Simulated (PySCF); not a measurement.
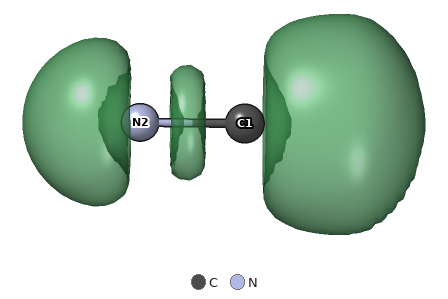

*CN (charge −1). Isosurface of the ELF at 0.8 (green), seen from one side. Core shells and regions of very low density are left out.*

Level of theory: PySCF 2.14.0, PBE0/def2-SVPD, non-relativistic Hamiltonian with scalar-relativistic core potentials where named, at a bond length of 1.175 Å.

```csv
atom,x (Å),y (Å),z (Å)
C,0.0000,0.0000,-0.6328
N,0.0000,0.0000,0.5422
```

Where are the electrons localised?

Answer. At this value the surface marks out one region between bonded C–N atoms (shared pairs), one lobe on C, pointing away from the bonds (lone pairs) and one lobe on N, pointing away from the bonds (lone pairs).

Values along some short contacts:
C–N (1.17 Å): the ELF peaks at about 0.90 between the atoms; a multiple bond.
